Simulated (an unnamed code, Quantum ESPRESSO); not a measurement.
# Conductance against width: vacuum gaps between two Cu(111) faces, part 3 of 4

Wanted: T at the Fermi level along a series, and its decay constant, for vacuum gaps between two Cu(111) faces.

Quantum ESPRESSO 7.5; plane-wave DFT, PBE, PseudoDojo norm-conserving pseudopotentials; cross-check by the unnamed code with PAW datasets.

So far. Step 2 (Self-consistent run, 4.5 Å): The run needed 14 iterations to bring the estimated error under 1e-07 Ry; the largest force on any atom, held or free, is 0.12 eV/Å.

In doubt: a PseudoDojo file used here is known to give poor structures and forces (steps 5, 6, 8), which bears on pressures, cells, forces and phonons.

## Step 4: Cross-check with the unnamed code, 4.5 Å

A second code with its own PAW datasets, on the same atoms.

Level of this step: plane-wave DFT, PBE, unnamed-code PAW (unnamed code).

Input file input.yaml:

```yaml
crystal:
  lattice:
    - [2.5738686835, 0.0, 0.0]
    - [1.2869343418, 2.2290356659, 0.0]
    - [0.0, 0.0, 27.6171047784]
  atoms:
    - { symbol: Cu, position: [0.0, 0.0, 0.0] }
    - { symbol: Cu, position: [0.333333333, 0.333333333, 0.0760961367] }
    - { symbol: Cu, position: [0.666666667, 0.666666667, 0.1521922734] }
    - { symbol: Cu, position: [0.0, 0.0, 0.22828841] }
    - { symbol: Cu, position: [0.333333333, 0.333333333, 0.3043845467] }
    - { symbol: Cu, position: [0.666666667, 0.666666667, 0.3804806834] }
    - { symbol: Cu, position: [0.0, 0.0, 0.5434231799] }
    - { symbol: Cu, position: [0.333333333, 0.333333333, 0.6195193166] }
    - { symbol: Cu, position: [0.666666667, 0.666666667, 0.6956154533] }
    - { symbol: Cu, position: [0.0, 0.0, 0.77171159] }
    - { symbol: Cu, position: [0.333333333, 0.333333333, 0.8478077266] }
    - { symbol: Cu, position: [0.666666667, 0.666666667, 0.9239038633] }
kpoints:
  mp_grid: { grid: [11, 11, 1] }
hamiltonian:
  xc: pbe
scf:
  occupations: { method: fermi_dirac, width: 0.1 }
  convergence: { dr2_threshold: 1.0e-08 }
output:
  transmission: { leads: [[0, 3]], e_range: [-0.4, 0.4], de: 0.4, kmesh: [8, 8] }
  write_potential: true
  write_density: true
  volumetric_format: npy
```

Launch:

```
> dft run input.yaml --threads 4 --pin off --max-ram 10240MiB --backend cpu --events-out ev --progress --plain --runs-dir out
```

Numbers of over 12 decimals in the logs are rounded to 6 here.

Output:

```text
Engine: dft, aarch64-unknown-linux-gnu
Pseudopotentials: kind: paw
Pseudopotential: Cu, paw, valence charge 19, recommended cutoff 420 eV (normal), Cu.paw
Functional definition: PBE
  parameter kappa = 0.804
  parameter beta = 0.066725
  exchange = pbe_x(kappa = kappa, mu = beta*pi^2/3)
  correlation = pbe_c(beta = beta)
Crystal: 12 atoms, lattice volume = 158.446 Å³
Basis set: ecut = 420 eV, 3159 PW (Γ)
Bands: 137, of which v1, the nominal top of the filled ones, is band 114 counted from 1 (113 counted from 0)
Symmetry: 12 space group operations
Space group: P-3m1 (ITA 164), of the structure as read, at distance tolerance 5.4e-5 Å
k-points: 16 of 121
Non-local potential: Cu, projectors of the file, l = 0: 3, l = 1: 2, l = 2: 3, l = 3: 1
PAW form: soft (Blöchl's): semilocal exchange-correlation on the pseudo side does not see the compensation charge
PAW one-centre angular grid: Cu, 590 points (default); XC on 64 Gauss nodes
Initial density: superposition of atomic densities (neutral atoms: chi_scale 0, normalization atom), corrected by the library's trained network
Initial wavefunctions: pseudopotential atomic-orbital guess
Functional: x = pbe(κ = 0.804, μ = 0.219515), c = pbe(β = 0.066725)
SCF iter   1: F=—  HF=-79501.268843 eV  |F-HF|=—  |Δ(HF+E_count)|=         —  Δρ=2.80e-3  dr2=4.72e-1  ethr=1.77e-3  ⟨swp⟩=5.0  Hψ=6945  notcnv=0  defer=150
preconditioner: auto → LDOS  [metal: Δε(μ)=0.087 eV  Ē_g=10.027 eV  σ=0.100 eV  W_gap=0.21  n_scr=54 (ndim 8)  ℏωp=33.9 eV  f_vac=0.079  D(μ)=3.25/eV (n_scr^D=16)  β→1.0]
SCF iter   2: F=—  HF=-79501.259993 eV  |F-HF|=—  |Δ(HF+E_count)|=   8.85e-3  Δρ=1.71e-3  dr2=1.12e-2  ethr=2.07e-4  ⟨swp⟩=1.1  Hψ=2530  notcnv=0  defer=164
SCF iter   3: F=—  HF=-79501.259867 eV  |F-HF|=—  |Δ(HF+E_count)|=   1.25e-4  Δρ=2.77e-3  dr2=8.23e-3  ethr=4.91e-6  ⟨swp⟩=2.0  Hψ=3675  notcnv=0  defer=164
SCF iter   4: F=—  HF=-79501.258580 eV  |F-HF|=—  |Δ(HF+E_count)|=   1.29e-3  Δρ=9.30e-4  dr2=1.24e-3  ethr=3.61e-6  ⟨swp⟩=2.1  Hψ=3211  notcnv=0  defer=164
SCF iter   5: F=—  HF=-79501.258410 eV  |F-HF|=—  |Δ(HF+E_count)|=   1.70e-4  Δρ=9.87e-5  dr2=5.61e-5  ethr=5.43e-7  ⟨swp⟩=2.1  Hψ=2921  notcnv=0  defer=164
SCF iter   6: F=—  HF=-79501.258380 eV  |F-HF|=—  |Δ(HF+E_count)|=   3.00e-5  Δρ=1.00e-4  dr2=1.38e-5  ethr=2.46e-8  ⟨swp⟩=2.1  Hψ=3050  notcnv=0  defer=164
SCF iter   7: F=—  HF=-79501.258409 eV  |F-HF|=—  |Δ(HF+E_count)|=   2.99e-5  Δρ=3.48e-5  dr2=2.69e-6  ethr=6.06e-9  ⟨swp⟩=2.0  Hψ=3016  notcnv=0  defer=164
SCF iter   8: F=—  HF=-79501.258410 eV  |F-HF|=—  |Δ(HF+E_count)|=   1.62e-7  Δρ=1.44e-5  dr2=4.08e-7  ethr=1.18e-9  ⟨swp⟩=2.0  Hψ=3111  notcnv=0  defer=164
SCF iter   9: F=—  HF=-79501.258410 eV  |F-HF|=—  |Δ(HF+E_count)|=   9.54e-8  Δρ=1.37e-5  dr2=2.36e-7  ethr=1.79e-10  ⟨swp⟩=2.1  Hψ=3117  notcnv=0  defer=164
SCF iter  10: F=—  HF=-79501.258410 eV  |F-HF|=—  |Δ(HF+E_count)|=   6.18e-9  Δρ=4.45e-6  dr2=4.49e-8  ethr=1.03e-10  ⟨swp⟩=2.0  Hψ=2899  notcnv=0  defer=164
SCF iter  11: F=-79501.258410 eV  HF=-79501.258410 eV  |F-HF|=2.46e-9  |Δ(HF+E_count)|=   1.34e-8  Δρ=1.49e-6  dr2=4.37e-9  ethr=4.39e-12  ⟨swp⟩=9.6  Hψ=8078  notcnv=0
SCF 1 converged in 11 iterations: F = -79501.258410 eV  dr2 = 4.37e-9
  greatest PAW one-centre occupation: 1.000 electrons in one spin orbital (limit 2), on the Cu atom at site 6 (counted from 0), in its partial waves of l = 0
transmission: 36 of 350 steps passed
transmission: 70 of 350 steps passed
[...]
transmission: 350 of 350 steps passed
SCF converged after 11 iterations
Free energy (F): -79501.258410 eV
Harris-Foulkes:  -79501.258410 eV  (|F-HF|=2.46e-9)
Internal energy: -79501.148726 eV  (E = F + TS)
E sigma→0 (E₀):  -79501.203568 eV
Entropy (-TS):   -0.109684 eV (-9.140 meV/atom)
Fermi energy:    14.553663 eV
--- Per-component energies (eV) ---
  E_band       = -4799.643520
  E_kinetic    = 3594.979885
  E_local      = -79233.271881  (includes V_loc(G=0)·N_el)
  E_nonlocal   = 4685.204264
  E_hartree    = 36485.141852
  E_xc         = -1070.411347
  E_vxc        = -1380.977719  (∫ρ·V_xc dr)
  E_paw        = -19961.894123  (= ΣΔE_a)
  E_vpaw       = -5435.863083  (= ΣTr[D̂ρ^β])
  E_aug_tail   = 0.003063  (compensation charges beyond the density's cutoff)
  E_ewald      = -24000.900438
  E_smearing   = -0.109684  (= −TS)
  E_closure    = 0.000000  (closes the sum)
  Σ components = -79501.258410   (vs F -79501.258410, Δ=0.00e0)
--- Band table (eV; the first three rows and the last of 16) ---
  k-point 0: bands = [... 110 lower, 12.8059, 12.8059, 12.8898, 12.8898, 12.8923, 12.9791, 12.9791, 12.9821, ... 19 higher]
  k-point 1: bands = [... 110 lower, 12.7652, 12.8109, 12.8267, 12.8957, 12.9811, 12.9840, 13.0439, 13.4487, ... 19 higher]
  k-point 2: bands = [... 110 lower, 12.8199, 12.9085, 12.9626, 12.9850, 12.9908, 13.2365, 13.6249, 14.2959, ... 19 higher]
  k-point 15: bands = [... 110 lower, 16.9434, 16.9852, 17.0986, 17.2609, 17.4735, 17.7434, 18.0065, 18.3549, ... 19 higher]
--- Transmission ---
  basis      : 55 plane waves across, 35 finite elements along
  points     : 10, standing for a mesh of 8 x 8
  energies   : 3 from -0.400000 to 0.400000 eV about the Fermi level, 0.400000 eV apart; the leads are filled to 0.000000 eV, and channels, transmission and decay are at 0.000000 eV
  crystal 0  : Cu3, at the sites [0, 3], period 6.3047 Å, over 25.22 Å; its Hamiltonian steps by up to 1131.3 meV: too much for a lead, lay more layers or, if its atoms are ordered, name the step of that order
    offset         : up to 0.0000 Å between an atom of the period and one for which it stands
    channels       : 8.906250e-1 a spin
    conductance    : none, the energies end too early or step too widely for 300 K: set another output.transmission.e_range or a lower de, or, where they end at an eighth of basis.ecutwfc, a higher one
    slowest decay  : 0.1784 /Å at (0.0000, 0.0000)
  junction   : crystal 0 to crystal 0, -0.35 to 20.96 Å
    transmission   : 8.944412e-2 a spin
    conductance    : none, the energies end too early or step too widely for 300 K: set another output.transmission.e_range or a lower de, or, where they end at an eighth of basis.ecutwfc, a higher one
```

Elapsed: 8.6 s, on 4 threads of Arm Neoverse V2, shared host; peak memory 0.8 GiB.

Read from the output:

```
free energy                                  : -79501.2584 eV
energy at zero smearing                      : -79501.2036 eV
smearing term TS                             : 0.1097 eV
Fermi energy                                 : 14.55 eV
symmetry operations                          : 12
transmission at the Fermi level, one spin    : 0.08944
step of the lead's Hamiltonian over a period : 1131 meV
```

Per spin; mean over the k mesh across the current. Table of transmission, zone mean by energy, zero at the Fermi level:

| energy (eV) | transmission, zone mean |
| --- | --- |
| -0.400 | 0.0634 |
| 0.000 | 0.0894 |
| 0.400 | 0.143 |

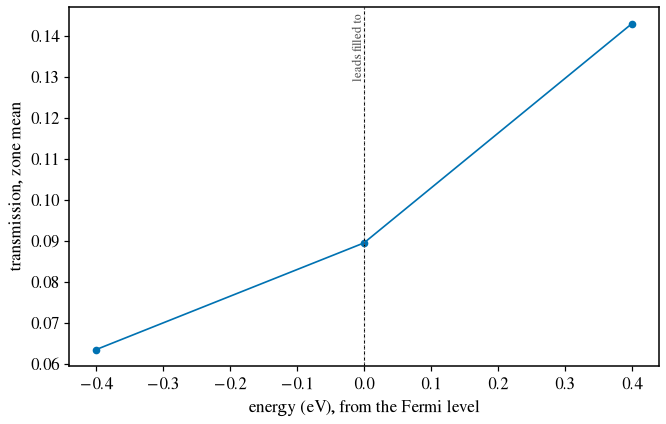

Transmission, zone mean against energy.

Per spin; mean over the k mesh across the current. Table of open channels, zone mean by energy, zero at the Fermi level:

```csv
energy (eV),"open channels, zone mean"
-0.400,0.797
0.000,0.891
0.400,0.891
```

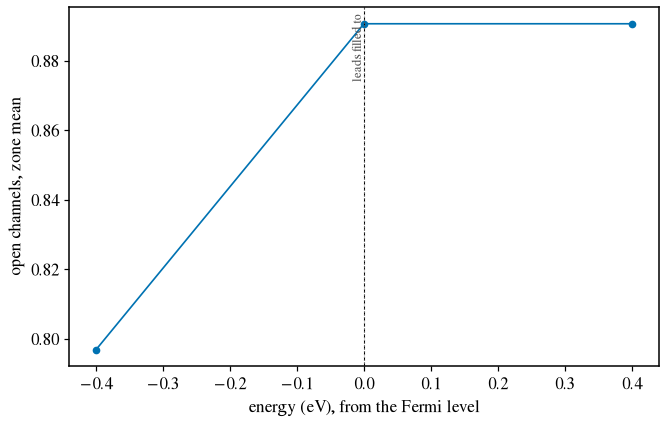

Open channels, zone mean against energy.

The unnamed code finds T = 0.0894 against pwcond's 0.0858.

## Step 5: Self-consistent run, 5.5 Å

Level of this step: plane-wave DFT, PBE, PseudoDojo norm-conserving pseudopotentials (Quantum ESPRESSO 7.5).

Input file j1.scf.in:

```
&control
  prefix = 'j1.scf'
  outdir = './out'
  pseudo_dir = './pseudo'
  calculation = 'scf'
  tprnfor = .true.
/
&system
  ibrav = 0
  nat = 12
  ntyp = 1
  ecutwfc = 84
  ecutrho = 336
  occupations = 'smearing'
  smearing = 'mv'
  degauss = 0.01
/
&electrons
  conv_thr = 1e-07
  mixing_beta = 0.25
  electron_maxstep = 120
  mixing_mode = 'local-TF'
/
ATOMIC_SPECIES
  Cu  63.5460  Cu.dojo-sr-pbe-0.4.1-standard.upf
CELL_PARAMETERS angstrom
  2.57386868351903 0.00000000000000 0.00000000000000
  1.28693434175952 2.22903566593269 0.00000000000000
  0.00000000000000 0.00000000000000 28.61710477835262
ATOMIC_POSITIONS crystal
  Cu  0.000000000000 0.000000000000 0.000000000000
  Cu  0.333333333000 0.333333333000 0.073437022932
  Cu  0.666666667000 0.666666667000 0.146874045864
  Cu  0.000000000000 0.000000000000 0.220311068795
  Cu  0.333333333000 0.333333333000 0.293748091727
  Cu  0.666666667000 0.666666667000 0.367185114659
  Cu  0.000000000000 0.000000000000 0.559377862409
  Cu  0.333333333000 0.333333333000 0.632814885341
  Cu  0.666666667000 0.666666667000 0.706251908273
  Cu  0.000000000000 0.000000000000 0.779688931205
  Cu  0.333333333000 0.333333333000 0.853125954136
  Cu  0.666666667000 0.666666667000 0.926562977068
K_POINTS automatic
  11 11 1 0 0 0
```

Launch:

```
> OMP_NUM_THREADS=1 mpirun -n 4 pw.x -nk 4 -in j1.scf.in > j1.scf.out
```

Output:

```text
[banner, memory and clock lines left out]
Program PWSCF v.7.5 starts
[...]
Message from routine setup:
[...]
number of electrons       =       228.00
     number of Kohn-Sham states=          137
     kinetic-energy cutoff     =      84.0000  Ry
     charge density cutoff     =     336.0000  Ry
[...]
number of k points=    16  Marzari-Vanderbilt smearing, width (Ry)=  0.0100
[...]
Dense  grid:   115185 G-vectors     FFT dimensions: (  30,  30, 320)
[...]
Starting wfcs are  120 randomized atomic wfcs +   17 random wfcs
[...]
estimated scf accuracy    <       2.99060392 Ry
[...]
estimated scf accuracy    <       1.10865435 Ry
[...]
estimated scf accuracy    <       0.06138413 Ry
[...]
estimated scf accuracy    <       0.02304441 Ry
[...]
estimated scf accuracy    <       0.00154613 Ry
[...]
estimated scf accuracy    <       0.00104787 Ry
[...]
estimated scf accuracy    <       0.00011656 Ry
[...]
estimated scf accuracy    <       0.00002203 Ry
[...]
estimated scf accuracy    <       0.00001408 Ry
[...]
estimated scf accuracy    <       0.00000150 Ry
[...]
estimated scf accuracy    <       0.00000033 Ry
[...]
the Fermi energy is    14.4106 ev
!    total energy              =   -4550.52191366 Ry
     estimated scf accuracy    <       0.00000006 Ry
     smearing contrib. (-TS)   =       0.00052329 Ry
     internal energy E=F+TS    =   -4550.52243695 Ry
[...]
one-electron contribution =   -6694.68076201 Ry
     hartree contribution      =    3459.19773871 Ry
     xc contribution           =    -559.62328400 Ry
     ewald contribution        =    -755.41612966 Ry
     convergence has been achieved in  12 iterations
[...]
Total force =     0.009425     Total SCF correction =     0.002538
[...]
```

Read from the output:

- free energy: -61913.0047 eV
- Fermi energy: 14.41 eV

## Step 6: Transmission with pwcond.x, 5.5 Å

Input file j1.cond.in:

```
&inputcond
  outdir = './out'
  prefixt = 'j1.scf'
  tran_file = 'j1.cond.dat'
  bdl = 2.4494897430
  bds = 11.1183235428
  ikind = 1
  ewind = 4.0
  epsproj = 1e-05
  nz1 = 7
  energy0 = 0.4
  denergy = -0.4
/
10
  0.00000000 0.00000000 0.01562500
  0.00000000 0.12500000 0.09375000
  0.00000000 0.25000000 0.09375000
  0.00000000 0.37500000 0.09375000
  0.00000000 0.50000000 0.04687500
  0.12500000 0.25000000 0.09375000
  0.12500000 0.37500000 0.18750000
  0.12500000 0.50000000 0.18750000
  0.25000000 0.50000000 0.09375000
  0.25000000 0.62500000 0.09375000
3
```

Launch:

```
> OMP_NUM_THREADS=1 mpirun -n 4 pwcond.x -in j1.cond.in > j1.cond.out
```

Output:

```text
[banner, memory and clock lines left out]
Program PWCOND v.7.5 starts
[citation notice left out]

[...]
./out/j1.scf.save/

     IMPORTANT: XC functional enforced from input :
     Exchange-correlation= PBE
                           (   1   4   3   4   0   0   0)
     Any further DFT definition will be discarded
     Please, verify this is what you really want

     Reading collected, re-writing distributed wavefunctions

===== INPUT FILE containing all the regions =====

     GEOMETRY:

     lattice parameter (alat)  =       4.8639  a.u.
[...]
Nchannels of the left tip =            0
 Right moving states:
   k1(2pi/a)   k2(2pi/a)   E-Ef (eV)
 Left moving states:
   k1(2pi/a)   k2(2pi/a)   E-Ef (eV)

 to transmit
          E-Ef(ev), T =    0.0000000   0.0000000
---  E-Ef =   -0.4000000  k =    0.2500000   0.6250000
---  ie =          3  ik =         10
 Nchannels of the left tip =            0
 Right moving states:
   k1(2pi/a)   k2(2pi/a)   E-Ef (eV)
 Left moving states:
   k1(2pi/a)   k2(2pi/a)   E-Ef (eV)

 to transmit
          E-Ef(ev), T =   -0.4000000   0.0000000
   T_tot     0.40000      0.47366E-01
   T_tot     0.00000      0.27155E-01
   T_tot    -0.40000      0.16334E-01

[...]
```

This step gave:

* transmission at the Fermi level, one spin: 0.01358
* conductance: 0.01358 G₀

Per spin; mean over the k mesh across the current. Table of transmission, zone mean by energy, zero at the Fermi level:

```csv
energy (eV),"transmission, zone mean"
-0.400,0.00817
0.000,0.0136
0.400,0.0237
```

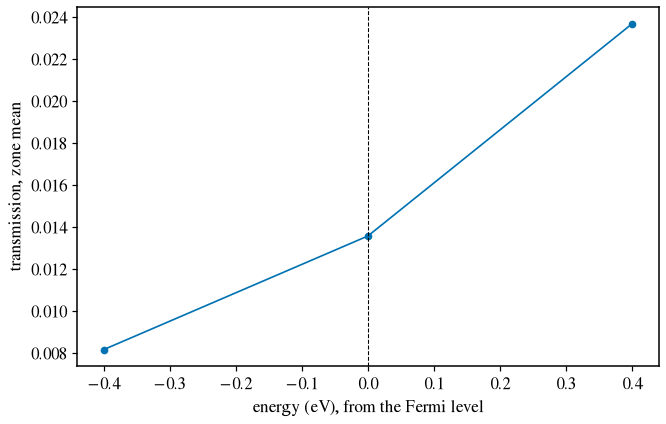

Transmission, zone mean, plotted against energy.

T goes from 0.0858 to 0.0136, a factor of 6.3.

## Step 7: Cross-check with the unnamed code, 5.5 Å

Level of this step: plane-wave DFT, PBE, unnamed-code PAW (unnamed code).

Input file input.yaml:

```yaml
crystal:
  lattice:
    - [2.5738686835, 0.0, 0.0]
    - [1.2869343418, 2.2290356659, 0.0]
    - [0.0, 0.0, 28.6171047784]
  atoms:
    - { symbol: Cu, position: [0.0, 0.0, 0.0] }
    - { symbol: Cu, position: [0.333333333, 0.333333333, 0.0734370229] }
    - { symbol: Cu, position: [0.666666667, 0.666666667, 0.1468740459] }
    - { symbol: Cu, position: [0.0, 0.0, 0.2203110688] }
    - { symbol: Cu, position: [0.333333333, 0.333333333, 0.2937480917] }
    - { symbol: Cu, position: [0.666666667, 0.666666667, 0.3671851147] }
    - { symbol: Cu, position: [0.0, 0.0, 0.5593778624] }
    - { symbol: Cu, position: [0.333333333, 0.333333333, 0.6328148853] }
    - { symbol: Cu, position: [0.666666667, 0.666666667, 0.7062519083] }
    - { symbol: Cu, position: [0.0, 0.0, 0.7796889312] }
    - { symbol: Cu, position: [0.333333333, 0.333333333, 0.8531259541] }
    - { symbol: Cu, position: [0.666666667, 0.666666667, 0.9265629771] }
kpoints:
  mp_grid: { grid: [11, 11, 1] }
hamiltonian:
  xc: pbe
scf:
  occupations: { method: fermi_dirac, width: 0.1 }
  convergence: { dr2_threshold: 1.0e-08 }
output:
  transmission: { leads: [[0, 3]], e_range: [-0.4, 0.4], de: 0.4, kmesh: [8, 8] }
  write_potential: true
  write_density: true
  volumetric_format: npy
  elf: true
```

Launch:

```
> dft run input.yaml --threads 4 --pin off --max-ram 10240MiB --backend cpu --events-out ev --progress --plain --runs-dir out
```

Output:

```text
[...]
Crystal: 12 atoms, lattice volume = 164.183 Å³
Basis set: ecut = 420 eV, 3305 PW (Γ)
Bands: 137, of which v1, the nominal top of the filled ones, is band 114 counted from 1 (113 counted from 0)
Symmetry: 12 space group operations
[...]
k-points: 16 of 121
[...]
k-point 15: bands = [... 110 lower, 16.2759, 16.3181, 16.4308, 16.5937, 16.8085, 17.0702, 17.3546, 17.6703, ... 19 higher]
--- Transmission ---
  basis      : 55 plane waves across, 36 finite elements along
  points     : 10, standing for a mesh of 8 x 8
[...]
channels       : 8.906250e-1 a spin
[...]
slowest decay  : 0.1787 /Å at (0.0000, 0.0000)
  junction   : crystal 0 to crystal 0, -0.35 to 21.96 Å
    transmission   : 1.411326e-2 a spin
[...]
[key lines of the parts left out:]
SCF converged after 10 iterations
Free energy (F): -79501.227411 eV
Fermi energy:    13.892090 eV
```

It took 9.4 s on 4 threads; peak memory 0.85 GiB; 35 s of CPU time.

This step gave:

- free energy: -79501.2274 eV
- energy at zero smearing: -79501.1735 eV
- smearing term TS: 0.1077 eV
- Fermi energy: 13.89 eV
- transmission at the Fermi level, one spin: 0.01411
- step of the lead's Hamiltonian over a period: 1129 meV

Per spin; mean over the k mesh across the current. Table of transmission, zone mean by energy, zero at the Fermi level:

| energy (eV) | transmission, zone mean |
| --- | --- |
| -0.400 | 0.00832 |
| 0.000 | 0.0141 |
| 0.400 | 0.0223 |

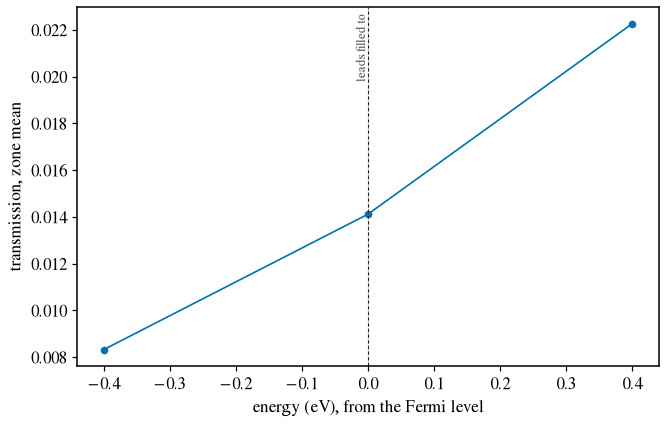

Transmission, zone mean against energy.

The unnamed code finds T = 0.0141 against pwcond's 0.0136.

## Step 8: Self-consistent run, 6.5 Å

Level of this step: plane-wave DFT, PBE, PseudoDojo norm-conserving pseudopotentials (Quantum ESPRESSO 7.5).

Input file j2.scf.in:

```
&control
  prefix = 'j2.scf'
  outdir = './out'
  pseudo_dir = './pseudo'
  calculation = 'scf'
  tprnfor = .true.
/
&system
  ibrav = 0
  nat = 12
  ntyp = 1
  ecutwfc = 84
  ecutrho = 336
  occupations = 'smearing'
  smearing = 'mv'
  degauss = 0.01
/
&electrons
  conv_thr = 1e-07
  mixing_beta = 0.25
  electron_maxstep = 120
  mixing_mode = 'local-TF'
/
ATOMIC_SPECIES
  Cu  63.5460  Cu.dojo-sr-pbe-0.4.1-standard.upf
CELL_PARAMETERS angstrom
  2.57386868351903 0.00000000000000 0.00000000000000
  1.28693434175952 2.22903566593269 0.00000000000000
  0.00000000000000 0.00000000000000 29.61710477835262
ATOMIC_POSITIONS crystal
  Cu  0.000000000000 0.000000000000 0.000000000000
  Cu  0.333333333000 0.333333333000 0.070957475269
  Cu  0.666666667000 0.666666667000 0.141914950538
  Cu  0.000000000000 0.000000000000 0.212872425807
  Cu  0.333333333000 0.333333333000 0.283829901076
  Cu  0.666666667000 0.666666667000 0.354787376345
  Cu  0.000000000000 0.000000000000 0.574255148386
  Cu  0.333333333000 0.333333333000 0.645212623655
  Cu  0.666666667000 0.666666667000 0.716170098924
  Cu  0.000000000000 0.000000000000 0.787127574193
  Cu  0.333333333000 0.333333333000 0.858085049462
  Cu  0.666666667000 0.666666667000 0.929042524731
K_POINTS automatic
  11 11 1 0 0 0
```

Launch:

```
> OMP_NUM_THREADS=1 mpirun -n 4 pw.x -nk 4 -in j2.scf.in > j2.scf.out
```

Output:

```text
[banner, memory and clock lines left out]
Program PWSCF v.7.5 starts
[...]
Message from routine setup:
[...]
number of electrons       =       228.00
     number of Kohn-Sham states=          137
     kinetic-energy cutoff     =      84.0000  Ry
     charge density cutoff     =     336.0000  Ry
[...]
number of k points=    16  Marzari-Vanderbilt smearing, width (Ry)=  0.0100
[...]
Dense  grid:   119289 G-vectors     FFT dimensions: (  30,  30, 360)
[...]
Starting wfcs are  120 randomized atomic wfcs +   17 random wfcs
[...]
estimated scf accuracy    <       2.99396905 Ry
[...]
estimated scf accuracy    <       1.10861093 Ry
[...]
estimated scf accuracy    <       0.06556961 Ry
[...]
estimated scf accuracy    <       0.02601134 Ry
[...]
estimated scf accuracy    <       0.00159096 Ry
[...]
estimated scf accuracy    <       0.00112975 Ry
[...]
estimated scf accuracy    <       0.00020820 Ry
[...]
estimated scf accuracy    <       0.00004057 Ry
[...]
estimated scf accuracy    <       0.00002264 Ry
[...]
estimated scf accuracy    <       0.00000476 Ry
[...]
estimated scf accuracy    <       0.00000043 Ry
[...]
estimated scf accuracy    <       0.00000034 Ry
[...]
the Fermi energy is    13.7708 ev
!    total energy              =   -4550.52232858 Ry
     estimated scf accuracy    <       0.00000002 Ry
     smearing contrib. (-TS)   =       0.00060895 Ry
     internal energy E=F+TS    =   -4550.52293753 Ry
[...]
one-electron contribution =   -9243.05309607 Ry
     hartree contribution      =    4727.99771575 Ry
     xc contribution           =    -559.62270058 Ry
     ewald contribution        =     524.15514337 Ry
     convergence has been achieved in  13 iterations
[...]
Total force =     0.008193     Total SCF correction =     0.000802
[...]
```

This step gave:

* free energy: -61913.0104 eV
* Fermi energy: 13.77 eV

[end of part 3 of 4]

[Logs are printed without paths, hosts, clocks, repeated set-up lines and the standing remarks that a program may print on its own settings, such as how far it seeks lower states.]

[Hosts, paths, dates, database ids (printed as entryN), source tags and the programs' standing remarks are cut or masked in the printed files.]

[Maps of the electrostatic potential energy from the unnamed code leave out the sawtooth potential of an applied field or a dipole correction, so their vacuum need not be flat; planar profiles and work functions include it.]
